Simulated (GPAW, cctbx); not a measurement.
# How far are the atoms of ScSn2Pt2 from free atoms?

Question: by how much does bonding change the X-ray structure factors of ScSn2Pt2, how firmly does DFT give the change, and what does a routine refinement make of it?

The cell comes from substitution in a known structure type and wasn't matched to any measured phase. All numbers below are calculated.

## 1. Find the equilibrium geometry

The density hangs on the geometry, so cell and atoms are relaxed first, with the symmetry held. The cutoff is set higher than for the density because stress converges slowly with plane waves.

Settings: GPAW 26.7.0, PBE, 570 eV, 5×5×5 k-points, Fermi–Dirac width 0.1 eV, BFGS to 0.03 eV/Å.

```text
cell
1.0
     4.370000000    0.000000000    0.000000000
     0.000000000    4.370000000    0.000000000
    -2.185000000   -2.185000000    5.105500000
Pt Sn Sc
2 2 1
Direct
0.750000000 0.250000000 0.500000000
0.250000000 0.750000000 0.500000000
0.625800000 0.625800000 0.251600000
0.374200000 0.374200000 0.748400000
0.000000000 0.000000000 0.000000000
```

```console
$ OMP_NUM_THREADS=1 mpirun -n 4 gpaw python run.py > gpaw.log
```

```text
BFGS:    0      -27.088705        2.292127
BFGS:    1      -27.284914        1.984725
BFGS:    2      -27.661211        0.813099
BFGS:    3      -27.705283        0.647764
BFGS:    4      -27.722834        0.311182
BFGS:    5      -27.726579        0.082415
BFGS:    6      -27.726944        0.021587
cell  4.5364 4.5364 6.2480  111.29 111.29 90.00
volume 110.337 A^3, largest force 0.002 eV/A, largest stress 0.16 GPa
```

The cell moved far, while the k-mesh and basis were chosen for the start, so the final shape may be somewhat biased.

After 6 steps the volume has changed by +13.2 % and the energy by -0.638 eV; the largest stress left is 0.16 GPa. It took 2.3 min on 4 cores of Intel(R) Xeon(R) Platinum 8488C (Sapphire Rapids) (shared host), peak memory 1.2 GiB.

Relaxed structure: I4/mmm (no. 139), a = 4.5364 Å, b = 4.5364 Å, c = 10.7234 Å, α = 90.00°, β = 90.00°, γ = 90.00°.

| atom | mult. | x | y | z |
| --- | --- | --- | --- | --- |
| Pt1 | 4 | 1/2 | 0 | 1/4 |
| Sn1 | 4 | 1/2 | 1/2 | 0.1263 |
| Sc1 | 2 | 0 | 0 | 0 |

## 2. The all-electron density

X-rays see the whole electron density, so the PAW density is rebuilt with its core regions. Subtracting spherical free atoms from the same code cancels the cores and leaves the deformation density Δρ, the part due to bonding.

Settings: PBE, 450 eV, 6×6×6 k-points, Fermi–Dirac width 0.1 eV; primitive cell of 5 atoms.

```console
$ OMP_NUM_THREADS=1 mpirun -n 4 gpaw python run.py > gpaw.log
```

```text
|iter:   1|       0s |  -28.397760 | +0.53 |       |
|iter:   2|       1s |  -28.228652 | -1.15 | -1.32 |
|iter:   3|       3s |  -27.759887 | -1.10 | -1.37 |
...
|iter:  12|      15s |  -27.579310c| -6.57 | -5.21c|
|iter:  13|      16s |  -27.579309c| -7.25 | -5.53c|
|iter:  14|      17s |  -27.579309c| -7.92c| -6.21c|
```

```text
gpts.py:43: UserWarning: Initial realspace grid (24,24,32) inconsistent with symmetries.
gpts.py:43: UserWarning: Initial realspace grid (24,24,32) inconsistent with symmetries.
gpts.py:43: UserWarning: Initial realspace grid (24,24,32) inconsistent with symmetries.
gpts.py:43: UserWarning: Initial realspace grid (24,24,32) inconsistent with symmetries.
gpts.py:70: UserWarning: Using symmetrized grid: (32,32,32).
gpts.py:70: UserWarning: Using symmetrized grid: (32,32,32).
gpts.py:70: UserWarning: Using symmetrized grid: (32,32,32).
gpts.py:70: UserWarning: Using symmetrized grid: (32,32,32).
grid (64, 64, 64)  electrons 277.000  moved by bonding 1.060 e
deformation density beyond 0.5 A of the nuclei: max 0.068, min -0.175 e/A^3
atom        x       y       z   Voronoi charge  moment
Pt1    0.7500  0.2500  0.5000     -0.104       0.00
Pt2    0.2500  0.7500  0.5000     -0.104       0.00
Sn3    0.6263  0.6263  0.2526     -0.026       0.00
Sn4    0.3737  0.3737  0.7474     -0.026       0.00
Sc5    0.0000  0.0000  0.0000      0.260       0.00
mean inner potential of superposed free atoms 22.668 V
total magnetic moment 0.000 muB
```

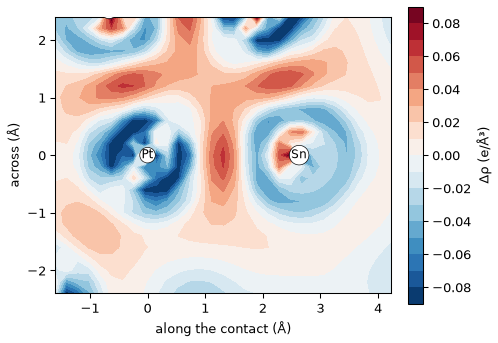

Deformation density in a plane through the shortest contact of the Pt atom at the origin; red gains electrons, blue loses them.

Pt gains most (-0.10 e) and Sc loses most (+0.26 e), as electronegativity suggests. Along the shortest contact from the Pt atom at the map's origin, Pt–Sn at 2.63 Å, Δρ is +0.06 e/Å³ at the midpoint: a modest build-up. At the midpoints of other shortest contacts it is +0.07 (Sn–Sn, 2.71 Å) and +0.03 (Pt–Pt, 3.21 Å) e/Å³. Point values carry grid noise of about 0.01 e/Å³. The run needed 14 iterations, 29 s.

## 3. From the density to structure factors

The Fourier components of Δρ, added to those of the free atoms, give the static X-ray structure factors; the Mott–Bethe relation turns them into the Fourier components V of the potential that fast electrons feel.

```text
static structure factors of the conventional cell: F in electrons, V (Mott-Bethe) in volts
   h  k  l      d  |F| table  |F| free   |F| DFT   change   |V| free  |V| DFT  change %
   0  0  2  5.3617   264.200   263.874   264.142    0.268     5.639    5.479     -2.8
   1  0  1  4.1779    91.399    91.405    91.579    0.174     2.479    2.416     -2.5
   1  1  0  3.2077    74.746    74.517    74.712    0.195     0.965    1.007      4.3
   1  0  3  2.8076   152.124   152.083   151.799   -0.284     5.700    5.746      0.8
   1  1  2  2.7527   299.686   299.461   299.044   -0.417     8.061    8.127      0.8
   0  0  4  2.6808   136.247   136.014   135.446   -0.568     2.701    2.786      3.1
   2  0  0  2.2682   444.146   443.893   442.956   -0.938    11.766   11.866      0.9
   2  0  2  2.0890   227.097   226.947   226.202   -0.744     4.203    4.270      1.6
   1  1  4  2.0570   374.912   374.699   373.810   -0.889     8.366    8.444      0.9
   2  1  1  1.9934    77.525    77.518    77.394   -0.124     1.711    1.721      0.6
   1  0  5  1.9389   127.332   127.257   126.987   -0.270     3.918    3.939      0.5
   0  0  6  1.7872   207.328   207.079   206.475   -0.604     3.514    3.555      1.1
   2  1  3  1.7644   129.026   128.954   128.765   -0.189     3.746    3.759      0.3
   2  0  4  1.7316   121.686   121.481   121.303   -0.178     2.032    2.043      0.5
```

The largest X-ray change is -0.94 e on 200, 0.2 % of |F|. For electrons V goes as (Z − F)/g², so a change of F counts against Z − F, which is small at low angle and wherever the atoms' terms cancel: |V| of 110 moves by +4.3 % (0.96 to 1.01 V) against +0.3 % in |F|. The last three rows still change by up to 0.60 e; the table stops while the angles are still low. The tabulated Hartree–Fock atoms differ from the free DFT atoms by up to 0.33 e, so the choice of reference atom matters too.

## 4. Which functional?

The same geometry is run with other functionals, to see whether the bonding signal is larger than the spread between approximations. Free atoms are LDA for LDA and PBE otherwise; meta-GGAs and hybrids keep PBE cores. Any other changed setting is in the row's label.

| run | ΔF 200 (e) | ΔF 114 (e) | ΔF 202 (e) | q(Pt) (e) | moved (e) | time |
| --- | --- | --- | --- | --- | --- | --- |
| PBE | -0.938 | -0.889 | -0.744 | -0.104 | 1.060 | 29 s |
| LDA | -0.926 | -0.898 | -0.744 | -0.106 | 1.038 | 27 s |
| r2SCAN | -0.907 | -0.833 | -0.670 | -0.143 | 1.101 | 64 s |

At the base's settings ΔF(200) spans -0.938 to -0.907 e, a spread of 3 % of the PBE value; over the three listed reflections the spread is at most 10 %, so sign and size hold across the functionals. Times are from shared hosts.

## 5. What a spherical-atom refinement makes of it

Routine crystallography fits spherical atoms. To see the bias, intensities are simulated from tabulated atoms plus the DFT change ΔF, so that bonding alone can misfit (7206 reflections of the full sphere, merged to the counts below, to 0.4 Å, 1 % proportional noise plus counting noise, assumed isotropic U as listed, Δρ smeared by the mean U) and refined with cctbx over different ranges.

```csv
range,data,R1,GooF,U Pt1 (true 0.0046),U Sn1 (true 0.0055),U Sc1 (true 0.0075),largest shift (Å),"Δρ max, min (e/Å³)"
all data,572,0.0034,0.94,0.0046,0.0055,0.0075,0.0000,"0.67, -0.52"
"low resolution, d > 0.84",77,0.0023,0.91,0.0046,0.0054,0.0075,0.0000,"0.35, -0.22"
"high order, d < 0.75",468,0.0039,0.94,0.0046,0.0055,0.0075,0.0000,"0.68, -0.47"
"occupancies free, d > 0.7",126,0.0024,0.91,0.0046,0.0055,0.0074,0.0000,"0.37, -0.27"
```

With all data GooF is 0.94, so at this noise the bonding hardly shows; the top residual peak lies 1.94 Å from Sn and 2.07 Å from Sc. No U is off by more than 3 s.u. at low resolution. With Pt1 held at 1 and the scale free, the other occupancies refine to Sn1 0.999(0.001) and Sc1 0.996(0.003), within three s.u. of full.

## 6. Answer

Bonding moves 1.06 e in the primitive cell of ScSn2Pt2 and changes the structure factors of the conventional cell in the table above by at most 0.94 e (200, 0.2 %), and among reflections above 2 % of the strongest by up to 0.4 % (004). The shortest bond, Pt–Sn, has Δρ = +0.06 e/Å³ at its midpoint. At the base's settings ΔF(200) spans -0.938 to -0.907 e, a spread of 3 % of the PBE value; over the three listed reflections the spread is at most 10 %, so sign and size hold across the functionals. With all data GooF is 0.94, so at this noise the bonding hardly shows. Limits: static density, frozen cores, no spin–orbit coupling.

[Outputs are excerpts: Python notices, other lines and further rows are left out; steps that failed or that the build refused (PBEsol, TPSS) are not shown.]

[Logs are printed without paths, hosts, clocks, repeated set-up lines and the standing remarks that a program may print on its own settings, such as how far it seeks lower states.]
